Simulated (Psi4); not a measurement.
# Run report: C2H3Sn, excited-state calculation (part 3 of 3)

The same run, continued: C2H3Sn, multiplicity 2; CIS/def2-TZVP, UHF, core potentials def2 (Psi4 1.11). The geometry comes from this level: PBE0-D4/def2-TZVP.

Geometry of the input (Å):
```
C  -0.3931  -1.8300  -0.1721
C  -0.0484  -0.6801  -0.0276
Sn 0.7211  1.2252  0.3000
H  -0.7160  -2.8371  -0.3079
H  0.8139  2.0198  -1.2161
H  -0.3356  2.0380  1.3777
```

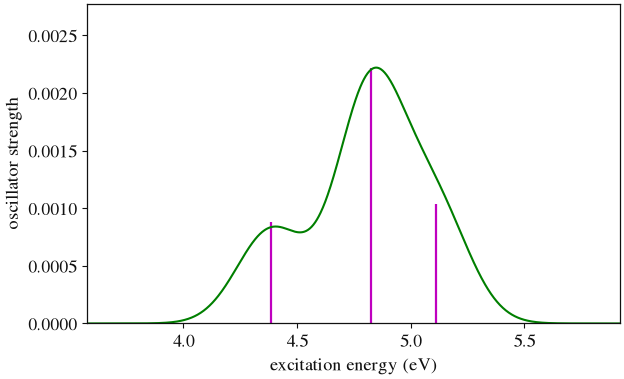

**Figure 1.** Computed excitations as sticks (degenerate states added up, dark ones marked on the axis), with a Gaussian envelope of 0.35 eV full width at half maximum, scaled to the tallest. Of the 3 states the lowest lies at 4.39 eV (f = 0.001); the strongest line is at 4.82 eV, or 257 nm (f = 0.002).

### Summary

| quantity | value |
| --- | --- |
| outcome | converged |
| total energy | −290.759904 hartree |
| basis functions | 130 |
| ⟨S²⟩ | 0.787 |
| lowest excitation | 4.39 eV |
| wall time | 7.5 s |
| peak memory | 0.28 GiB |

Settings noted for this run: puream set to true; e_convergence set to 1e-11.

Hardware used: one thread of AMD EPYC 9R45 (Zen 5). The host was shared with other jobs.
